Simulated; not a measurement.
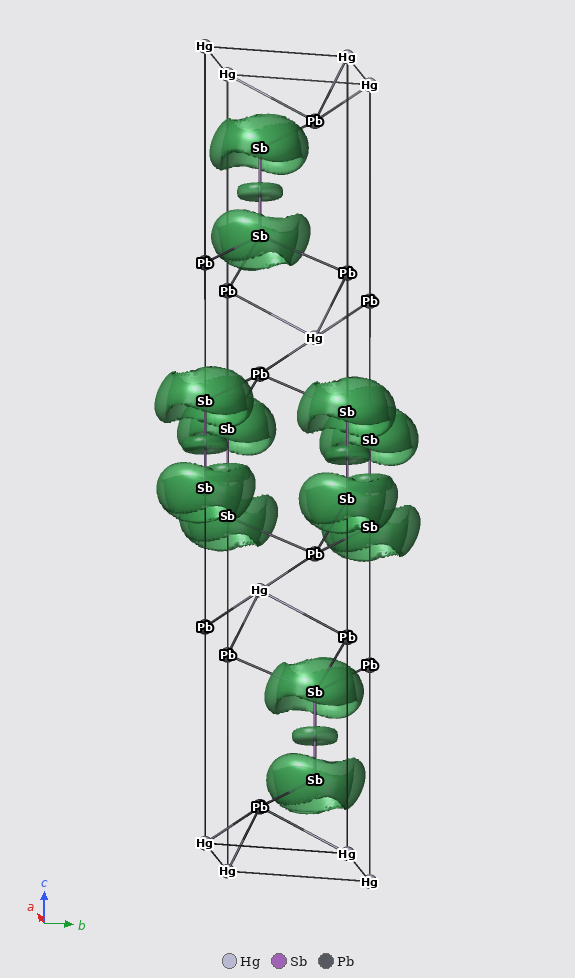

*HgSb2Pb2. Isosurface of the ELF at 0.55 (green), seen at an oblique angle. Core shells and regions of very low density are left out. Sticks mark near contacts.*

Space group R-3m; a cell that goes back to a database of computed crystals (as listed there, or changed since), not necessarily the ambient phase; started from the CaGa2As2-166 prototype, which need not be the ambient phase.

The calculation used an electronic-structure code, DFT, PBEsol, plane waves, PAW.

```
CELL_PARAMETERS angstrom
4.80944 0.00000 0.00000
-2.40472 4.16510 0.00000
0.00000 0.00000 25.47524
ATOMIC_POSITIONS crystal
Hg 0.00000 0.00000 0.00000
Hg 0.66667 0.33333 0.33333
Hg 0.33333 0.66667 0.66667
Sb 0.33333 0.66667 0.11189
Sb 0.00000 0.00000 0.44522
Sb 0.66667 0.33333 0.77855
Sb 0.33333 0.66667 0.22145
Sb 0.00000 0.00000 0.55478
Sb 0.66667 0.33333 0.88811
Pb 0.00000 0.00000 0.27150
Pb 0.66667 0.33333 0.60484
Pb 0.33333 0.66667 0.93817
Pb 0.66667 0.33333 0.06183
Pb 0.33333 0.66667 0.39516
Pb 0.00000 0.00000 0.72850
```

> Describe the localisation domains.

The surface consists of three regions between bonded Sb–Sb atoms (shared pairs) and six regions wrapped around Sb (the valence shell of each), counted in one cell of 15 atoms. Any copies at cell faces, edges or corners count once.

Values along some short contacts:
Sb–Sb (2.79 Å): the ELF peaks at about 0.65 between the atoms. Sb–Pb (3.06 Å): the ELF peaks at about 0.60 between the atoms.

Timing: the PBEsol relaxation behind this (5 atoms in its input) took 34 s on 2 threads of Intel Xeon 6975P-C (Granite Rapids), with a peak memory of 0.68 GiB. The command was `dft run input.yaml --threads 2 --pin off --max-ram 2211MiB --backend cpu --events-out ev --progress --plain --runs-dir out`. The host was shared with other jobs. The program was a development build.
